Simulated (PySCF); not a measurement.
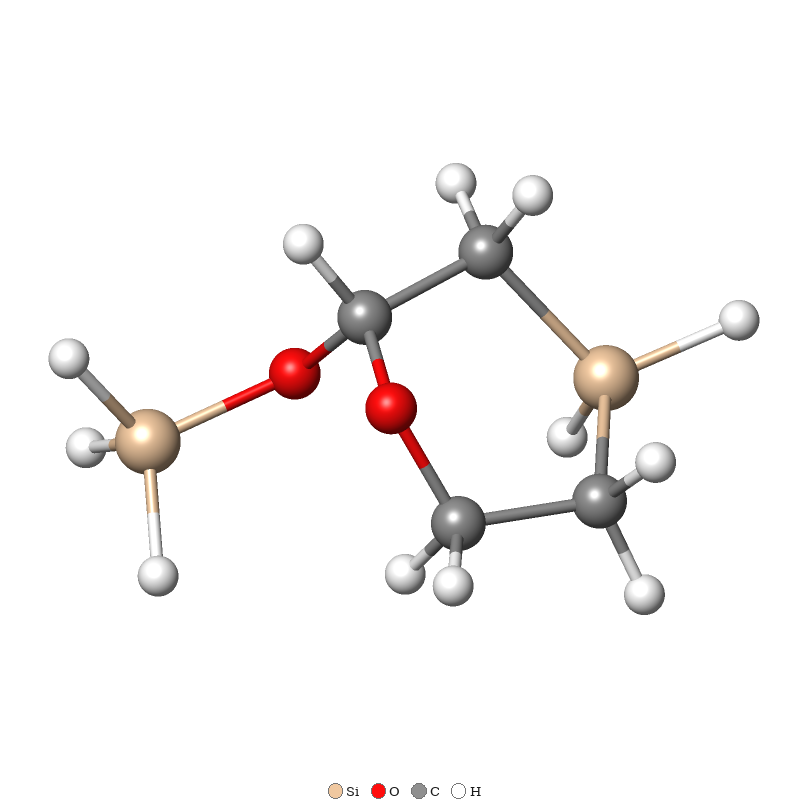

Source: calculation with PySCF.

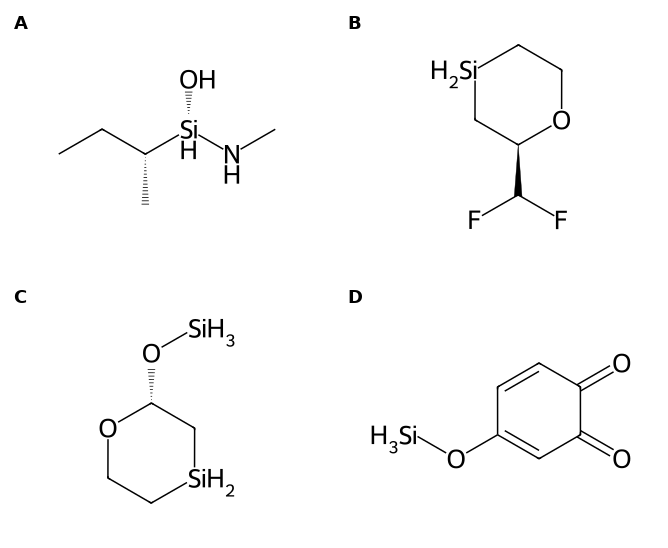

> The first picture shows one of the molecules drawn in the second. Which?

C, `[SiH3]O[C@@H]1C[SiH2]CCO1`.

Run times: 4 timed runs behind this (inputs of 16 to 23 atoms) needed 4.4 to 6.2 min of wall time each, on one thread of Arm Neoverse N1. The hosts were shared with other jobs.
